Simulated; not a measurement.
## Run report: C3H4BrCl, nudged elastic band

- system: C3H4BrCl
- method: RKS r2SCAN-D4/def2-SVP

One setting was made poor on purpose. It belongs to a series of runs on one base structure; here: band between the two ends. Figures and captions count atoms from 1; the log counts them from 0 in places.

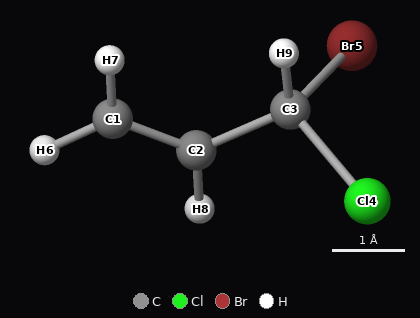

Fig. 1: The input geometry (ball-and-stick view, seen at a tilt; atoms are numbered from 1 in the order of the input).

Summary:

- outcome: converged
- highest image above the start: 3.556 eV
- highest image above the end: 3.737 eV
- hardware: 2 threads of AMD EPYC (Zen 5), 16 GiB of memory available, shared host
- wall time: 2 min (CPU time 3.8 min)
- peak memory: 0.2 GiB

Remarks:

A deliberately poor setting: loose force. Whether the highest image is a saddle point, and of what order, was not checked.

Input:
```yaml
crystal:
  periodic: [false, false, false]
  atoms:
    - { symbol: C, position_ang: [0.035098, 0.619794, 1.32845] }
    - { symbol: C, position_ang: [-0.499524, 0.017904, 0.26012] }
    - { symbol: C, position_ang: [0.314079, -0.428974, -0.896635] }
    - { symbol: Cl, position_ang: [0.091612, -2.181408, -1.191208] }
    - { symbol: Br, position_ang: [-0.186808, 0.60177, -2.506414] }
    - { symbol: H, position_ang: [-0.58944, 0.938485, 2.167248] }
    - { symbol: H, position_ang: [1.110798, 0.815611, 1.397622] }
    - { symbol: H, position_ang: [-1.575398, -0.178028, 0.187259] }
    - { symbol: H, position_ang: [1.387982, -0.251353, -0.763743] }
basis:
  gaussian: { orbitals: def2-SVP }
hamiltonian:
  xc: r2scan
  dispersion: d4
neb:
  order_check: false
  images: 7
  f_tol: 0.2
  max_iterations: 60
  final_atoms:
    - { symbol: C, position_ang: [0.39039854, 0.18771221, 1.15470409] }
    - { symbol: C, position_ang: [-0.36209409, 0.35058474, -0.12216842] }
    - { symbol: C, position_ang: [-0.22252112, -0.40143594, -1.22383657] }
    - { symbol: Cl, position_ang: [0.88647133, -1.72643754, -1.35305498] }
    - { symbol: Br, position_ang: [-1.24554847, -0.08645003, -2.78722995] }
    - { symbol: H, position_ang: [-0.30514143, 0.01756928, 1.99405013] }
    - { symbol: H, position_ang: [0.95171574, 1.10739249, 1.39254914] }
    - { symbol: H, position_ang: [-1.10201394, 1.15608333, -0.18269882] }
    - { symbol: H, position_ang: [1.09713244, -0.65121754, 1.11038438] }
  initial_path:
    images:
      - { positions_ang: [[0.035098, 0.619794, 1.32845], [-0.499524, 0.017904, 0.26012], [0.314079, -0.428974, -0.896635], [0.091612, -2.181408, -1.191208], [-0.186808, 0.60177, -2.506414], [-0.58944, 0.938485, 2.167248], [1.110798, 0.815611, 1.397622], [-1.575398, -0.178028, 0.187259], [1.387982, -0.251353, -0.763743]] }
      - { positions_ang: [[0.07486518, 0.60277111, 1.30267631], [-0.47667652, 0.01463317, 0.23066299], [0.31563216, -0.43303236, -0.94134761], [0.11367834, -2.17743365, -1.22749661], [-0.21479177, 0.58720282, -2.53407757], [-0.56028416, 0.93143455, 2.13996211], [1.14238602, 0.81066806, 1.36985033], [-1.54189066, -0.1706868, 0.17356934], [1.23548041, -0.21175588, -0.53110031]] }
      - { positions_ang: [[0.11463235, 0.58574821, 1.27690263], [-0.45382903, 0.01136234, 0.20120598], [0.31718532, -0.43709072, -0.98606021], [0.13574469, -2.17345931, -1.26378522], [-0.24277554, 0.57263563, -2.56174114], [-0.53112832, 0.92438409, 2.11267623], [1.17397404, 0.80572512, 1.34207867], [-1.50838333, -0.1633456, 0.15987968], [1.08297883, -0.17215876, -0.29845762]] }
      - { positions_ang: [[0.15439953, 0.56872532, 1.25112894], [-0.43098155, 0.00809151, 0.17174896], [0.31873848, -0.44114909, -1.03077282], [0.15781103, -2.16948496, -1.30007382], [-0.27075932, 0.55806845, -2.58940471], [-0.50197248, 0.91733364, 2.08539034], [1.20556206, 0.80078218, 1.314307], [-1.47487599, -0.15600441, 0.14619003], [0.93047724, -0.13256163, -0.06581493]] }
      - { positions_ang: [[0.1941667, 0.55170242, 1.22535526], [-0.40813407, 0.00482068, 0.14229195], [0.32029164, -0.44520745, -1.07548542], [0.17987737, -2.16551062, -1.33636243], [-0.29874309, 0.54350126, -2.61706828], [-0.47281664, 0.91028319, 2.05810445], [1.23715009, 0.79583924, 1.28653534], [-1.44136866, -0.14866321, 0.13250037], [0.77797566, -0.09296451, 0.16682776]] }
      - { positions_ang: [[0.24322466, 0.46070487, 1.20769247], [-0.39662407, 0.09126169, 0.07617686], [0.18458845, -0.43426457, -1.11257321], [0.35652586, -2.05574235, -1.34053557], [-0.53544443, 0.38601344, -2.6596087], [-0.43089784, 0.68710471, 2.04209087], [1.1657915, 0.87372755, 1.31303879], [-1.35652998, 0.17752343, 0.05370057], [0.85776485, -0.23252777, 0.40271692]] }
      - { positions_ang: [[0.29228262, 0.36970732, 1.19002967], [-0.38511408, 0.17770271, 0.01006177], [0.04888526, -0.42332169, -1.149661], [0.53317435, -1.94597408, -1.3447087], [-0.77214578, 0.22852562, -2.70214912], [-0.38897904, 0.46392623, 2.02607729], [1.09443291, 0.95161587, 1.33954224], [-1.2716913, 0.50371006, -0.02509923], [0.93755405, -0.37209102, 0.63860607]] }
      - { positions_ang: [[0.34134058, 0.27870976, 1.17236688], [-0.37360408, 0.26414373, -0.05605333], [-0.08681793, -0.41237882, -1.18674879], [0.70982284, -1.83620581, -1.34888184], [-1.00884712, 0.07103779, -2.74468954], [-0.34706024, 0.24074776, 2.01006371], [1.02307432, 1.02950418, 1.36604569], [-1.18685262, 0.82989669, -0.10389903], [1.01734324, -0.51165428, 0.87449523]] }
      - { positions_ang: [[0.39039854, 0.18771221, 1.15470409], [-0.36209409, 0.35058474, -0.12216842], [-0.22252112, -0.40143594, -1.22383657], [0.88647133, -1.72643754, -1.35305498], [-1.24554847, -0.08645003, -2.78722995], [-0.30514143, 0.01756928, 1.99405013], [0.95171574, 1.10739249, 1.39254914], [-1.10201394, 1.15608333, -0.18269882], [1.09713244, -0.65121754, 1.11038438]] }
```

Run as:
```bash
dft run input.yaml --threads 2 --pin off --max-ram 3072MiB --backend cpu --events-out ev --progress --plain --runs-dir out
```

Output:
```
Engine: dft, x86_64-unknown-linux-gnu
Functional definition: r2SCAN
  parameter k0 = 0.174
  parameter k1 = 0.065
  parameter a1 = 4.9479
  exchange = r2scan_x(k0 = k0, k1 = k1, a1 = a1)
  correlation = r2scan_c
1246 factors; their error is unknown
mean field evaluation 1: about -85720.8591 eV, gradient 4.7e1 eV
mean field evaluation 2: about -85713.0451 eV, gradient 6.9e1 eV
mean field evaluation 4: about -85726.7538 eV, gradient 5.1e0 eV
mean field evaluation 8: about -85726.8178 eV, gradient 7.6e-2 eV
mean field evaluation 16: about -85726.7158 eV, gradient 1.1e-4 eV
mean field -85726.71577004 eV, -3150.3986968940 hartree, gradient 3.3e-5 eV, S^2 0.000000; 0 other end points of the search recorded, 0 dependent functions left out
the calculation of the forces begins
reference -85726.71577790 eV, -3150.3986971828 hartree; 37, 37 occupied and 75, 75 virtual orbitals, 1246 factors
1246 factors; their error is unknown
mean field evaluation 32: about -85726.8980 eV, gradient 1.9e-3 eV
mean field -85726.89802160 eV, -3150.4053945154 hartree, gradient 1.7e-5 eV, S^2 0.000000; 0 other end points of the search recorded, 0 dependent functions left out
[... from here on the field's lines of each further geometry are left out, up to the last ...]
NEB iter   1: max|band force component| = 8.300e0 eV/Å  barrier→ = 6.1657 eV  barrier← = 6.3473 eV  Δτ_max = 0.1965 Å  (272 SCF iters)
NEB iter   2: max|band force component| = 4.061e0 eV/Å  barrier→ = 4.6433 eV  barrier← = 4.8249 eV  Δτ_max = 0.1985 Å  (241 SCF iters)
NEB iter   3: max|band force component| = 2.971e0 eV/Å  barrier→ = 3.5389 eV  barrier← = 3.7205 eV  Δτ_max = 0.1967 Å  (244 SCF iters)
NEB iter   4: max|band force component| = 1.281e0 eV/Å  barrier→ = 3.0641 eV  barrier← = 3.2457 eV  Δτ_max = 0.1935 Å  (230 SCF iters)
NEB iter   5: max|band force component| = 1.076e0 eV/Å  barrier→ = 3.7594 eV  barrier← = 3.9410 eV  Δτ_max = 0.1995 Å  (233 SCF iters)
NEB iter   6: max|band force component| = 9.564e-1 eV/Å  barrier→ = 3.6095 eV  barrier← = 3.7911 eV  Δτ_max = 0.2000 Å  (233 SCF iters)
NEB iter   7: max|band force component| = 1.770e0 eV/Å  barrier→ = 3.2364 eV  barrier← = 3.4180 eV  Δτ_max = 0.0984 Å  (232 SCF iters)
NEB iter   8: max|band force component| = 2.403e0 eV/Å  barrier→ = 3.1365 eV  barrier← = 3.3180 eV  CI = image 4  Δτ_max = 0.0987 Å  (223 SCF iters)
NEB iter   9: max|band force component| = 1.418e0 eV/Å  barrier→ = 3.4672 eV  barrier← = 3.6488 eV  CI = image 4  Δτ_max = 0.1311 Å  (223 SCF iters)
NEB iter  10: max|band force component| = 6.339e-1 eV/Å  barrier→ = 3.5751 eV  barrier← = 3.7567 eV  CI = image 4  Δτ_max = 0.0552 Å  (227 SCF iters)
NEB iter  11: max|band force component| = 2.507e-1 eV/Å  barrier→ = 3.5588 eV  barrier← = 3.7404 eV  CI = image 4  Δτ_max = 0.0091 Å  (222 SCF iters)
the calculation of the forces begins
reference -85726.74650364 eV, -3150.3998263331 hartree; 37, 37 occupied and 75, 75 virtual orbitals, 1246 factors
1246 factors; their error is unknown
mean field evaluation 864: about -85723.2603 eV, gradient 8.3e-1 eV
mean field -85723.15881711 eV, -3150.2679812849 hartree, gradient 2.6e-5 eV, S^2 0.000000; 1 other end points of the search recorded, 0 dependent functions left out
the calculation of the forces begins
reference -85723.15882506 eV, -3150.2679815770 hartree; 37, 37 occupied and 75, 75 virtual orbitals, 1246 factors
NEB iter  12: max|band force component| = 1.024e-1 eV/Å  barrier→ = 3.5556 eV  barrier← = 3.7372 eV  CI = image 4  Δτ_max = 0.0000 Å  (460 SCF iters)
```

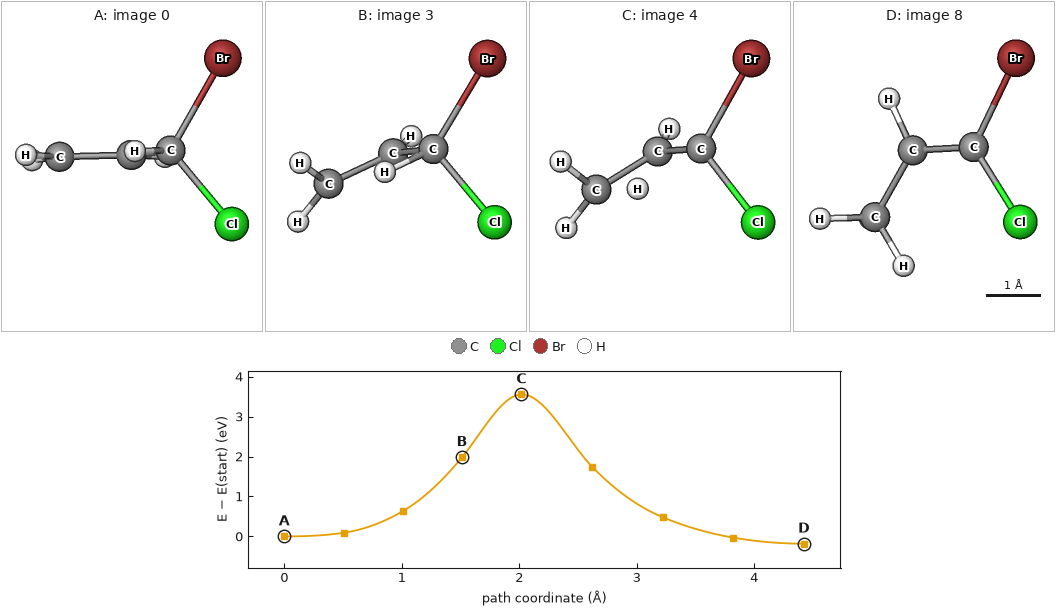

Fig. 2: Images of the last band (counted from 0; ball-and-stick, seen at a tilt) above the energy along the path; the line is a cubic interpolation that uses the forces. The highest image is number 4, 3.556 eV above the start and 3.737 eV above the end (the climbing image); the end lies 0.182 eV below the start. The path is 4.43 Å long. The band converged in 12 iterations.

```
Total energy: -85723.21713943 eV, -3150.2701245907 hartree
Atom 0 at     0.212487     0.336963     1.155441 Å, force     0.004265     0.056045     0.080715 eV/Å
Atom 1 at    -0.695691     0.204598     0.077704 Å, force    -0.048299     0.019768     0.065034 eV/Å
Atom 2 at     0.114108    -0.348518    -0.949655 Å, force     0.014089     0.111111    -0.042646 eV/Å
Atom 3 at     0.384213    -2.110088    -1.011083 Å, force     0.006037    -0.116424     0.005744 eV/Å
Atom 4 at    -0.155167     0.337591    -2.753919 Å, force     0.003106    -0.003186     0.012415 eV/Å
Atom 5 at    -0.070910     0.182183     2.212841 Å, force    -0.023820    -0.013814    -0.024950 eV/Å
Atom 6 at     0.996393     1.103626     1.053340 Å, force    -0.005745    -0.011590    -0.008493 eV/Å
Atom 7 at    -1.759803     0.470862     0.027583 Å, force     0.011995    -0.017665    -0.019115 eV/Å
Atom 8 at     1.062769    -0.223417     0.170446 Å, force     0.038372    -0.024245    -0.068704 eV/Å
Dipole moment:    -0.054105     0.235531     0.497765 e Å
this run last wrote the band of iteration 12 to [file]
```

The last band as extended XYZ (Å, eV, eV/Å):
```
9
Properties=species:S:1:pos:R:3:forces:R:3 image=0 energy=-85726.77271
C     0.0351    0.6198    1.3284    0.0047  -0.0041  -0.0080
C    -0.4995    0.0179    0.2601    0.0038   0.0022   0.0052
C     0.3141   -0.4290   -0.8966   -0.0083   0.0017  -0.0070
Cl    0.0916   -2.1814   -1.1912    0.0000  -0.0029   0.0030
Br   -0.1868    0.6018   -2.5064    0.0006   0.0001   0.0005
H    -0.5894    0.9385    2.1672    0.0041   0.0021   0.0033
H     1.1108    0.8156    1.3976   -0.0100  -0.0013   0.0030
H    -1.5754   -0.1780    0.1873   -0.0041  -0.0005  -0.0013
H     1.3880   -0.2514   -0.7637    0.0092   0.0028   0.0013
9
Properties=species:S:1:pos:R:3:forces:R:3 image=1 energy=-85726.68144
C     0.0373    0.5528    1.3211   -0.0094   0.0383   0.0351
C    -0.5756    0.1062    0.2187    0.0822  -0.0417   0.0373
C     0.2788   -0.3551   -0.9040    0.0283  -0.0214  -0.0145
Cl    0.2091   -2.1480   -1.0279   -0.0668  -0.0221  -0.0497
Br   -0.1658    0.4587   -2.6320   -0.0700   0.0750   0.0550
H    -0.4779    0.7447    2.2634   -0.1705   0.2486  -0.0436
H     1.1220    0.7045    1.3041    0.0328  -0.1233   0.1712
H    -1.6632   -0.0103    0.1355    0.0825  -0.1503   0.0265
H     1.3237   -0.0998   -0.6961    0.0908  -0.0032  -0.2173
9
Properties=species:S:1:pos:R:3:forces:R:3 image=2 energy=-85726.13932
C     0.0496    0.5104    1.2810   -0.1748   0.2159   0.1639
C    -0.6501    0.1529    0.1893    0.1550  -0.0817   0.1862
C     0.2416   -0.3259   -0.8923    0.0672   0.0242  -0.0386
Cl    0.2776   -2.1318   -0.9849   -0.3051  -0.0194   0.0367
Br   -0.1032    0.3913   -2.6788    0.0997   0.1648   0.1340
H    -0.3062    0.4879    2.3080   -0.5288   0.6797   0.1275
H     1.0906    0.8246    1.1370    0.1936  -0.6091   0.2933
H    -1.7449    0.1387    0.1087    0.1131  -0.5944   0.1460
H     1.2334   -0.0942   -0.4853    0.3801   0.2201  -1.0489
9
Properties=species:S:1:pos:R:3:forces:R:3 image=3 energy=-85724.78800
C     0.1003    0.4433    1.2310   -0.8339   0.7397   0.5547
C    -0.6865    0.1819    0.1445    0.0969  -0.0599   0.5663
C     0.2170   -0.3291   -0.8864    0.7917   0.2412   0.3928
Cl    0.3445   -2.1277   -1.0010   -0.5177  -0.2262   0.0543
Br   -0.1243    0.3533   -2.7131    0.4055   0.1805   0.3335
H    -0.1588    0.2927    2.2737   -0.7359   0.7710   0.4408
H     1.0432    0.9846    1.0596    0.4271  -1.0303   0.1143
H    -1.7732    0.3207    0.0667   -0.0374  -0.8905   0.2102
H     1.1261   -0.1661   -0.1925    0.4037   0.2745  -2.6670
9
Properties=species:S:1:pos:R:3:forces:R:3 image=4 energy=-85723.21713
C     0.2125    0.3370    1.1554    0.0043   0.0560   0.0807
C    -0.6957    0.2046    0.0777   -0.0483   0.0198   0.0650
C     0.1141   -0.3485   -0.9497    0.0141   0.1111  -0.0426
Cl    0.3842   -2.1101   -1.0111    0.0060  -0.1164   0.0057
Br   -0.1552    0.3376   -2.7539    0.0031  -0.0032   0.0124
H    -0.0709    0.1822    2.2128   -0.0238  -0.0138  -0.0249
H     0.9964    1.1036    1.0533   -0.0057  -0.0116  -0.0085
H    -1.7598    0.4709    0.0276    0.0120  -0.0177  -0.0191
H     1.0628   -0.2234    0.1704    0.0384  -0.0242  -0.0687
9
Properties=species:S:1:pos:R:3:forces:R:3 image=5 energy=-85725.02398
C     0.3170    0.2611    1.1132    0.5767  -0.3721  -0.2429
C    -0.6658    0.2137    0.0157    0.1209   0.0086  -0.3223
C    -0.1238   -0.4049   -1.0738   -1.2854  -0.2756  -0.7434
Cl    0.4913   -2.0417   -1.0329    0.7141   0.3327  -0.0581
Br   -0.2494    0.3167   -2.8143   -0.5510  -0.2106  -0.3158
H    -0.0033    0.0858    2.1604    0.3625  -0.4738  -0.2967
H     0.8993    1.1985    1.0801   -0.5949   0.6034   0.1176
H    -1.6718    0.6517   -0.0182    0.4576   0.8960  -0.2368
H     1.0949   -0.3272    0.5524    0.1994  -0.5087   2.0984
9
Properties=species:S:1:pos:R:3:forces:R:3 image=6 energy=-85726.29152
C     0.3496    0.2235    1.1226    0.0479  -0.0654   0.0270
C    -0.5969    0.2251   -0.0297    0.1377  -0.0003  -0.1088
C    -0.2506   -0.4502   -1.1436   -0.2398  -0.1121  -0.1663
Cl    0.6260   -1.9524   -1.1059    0.3734   0.2046  -0.1335
Br   -0.5266    0.2324   -2.8814   -0.5684  -0.2155  -0.1488
H    -0.0320    0.0152    2.1335   -0.1038  -0.1345  -0.0601
H     0.8277    1.2214    1.1408   -0.2104   0.0855   0.1348
H    -1.4653    0.8932   -0.0792    0.4292   0.4747  -0.1575
H     1.1565   -0.4544    0.8255    0.1343  -0.2369   0.6131
9
Properties=species:S:1:pos:R:3:forces:R:3 image=7 energy=-85726.80305
C     0.3739    0.1991    1.1431    0.0041  -0.0161   0.0253
C    -0.4790    0.2833   -0.0771    0.0919   0.0477  -0.0492
C    -0.2623   -0.4428   -1.1852    0.0267  -0.0004  -0.0346
Cl    0.7266   -1.8680   -1.2116    0.1316   0.0818  -0.0862
Br   -0.8996    0.0888   -2.8835   -0.3039  -0.1411  -0.0117
H    -0.1585   -0.0172    2.0825   -0.1334  -0.0263  -0.0447
H     0.8590    1.1839    1.2651   -0.0069  -0.0154   0.1175
H    -1.2372    1.0722   -0.1446    0.1824   0.1257  -0.0757
H     1.1655   -0.5455    0.9941    0.0075  -0.0560   0.1593
9
Properties=species:S:1:pos:R:3:forces:R:3 image=8 energy=-85726.95430
C     0.3904    0.1877    1.1547   -0.0006   0.0000  -0.0011
C    -0.3621    0.3506   -0.1222    0.0006  -0.0005  -0.0004
C    -0.2225   -0.4014   -1.2238    0.0003  -0.0019  -0.0005
Cl    0.8865   -1.7264   -1.3531    0.0000  -0.0003  -0.0002
Br   -1.2455   -0.0864   -2.7872   -0.0002   0.0006   0.0000
H    -0.3051    0.0176    1.9941   -0.0003  -0.0005   0.0003
H     0.9517    1.1074    1.3925   -0.0002   0.0007   0.0003
H    -1.1020    1.1561   -0.1827   -0.0005   0.0017   0.0009
H     1.0971   -0.6512    1.1104    0.0008   0.0002   0.0007
```
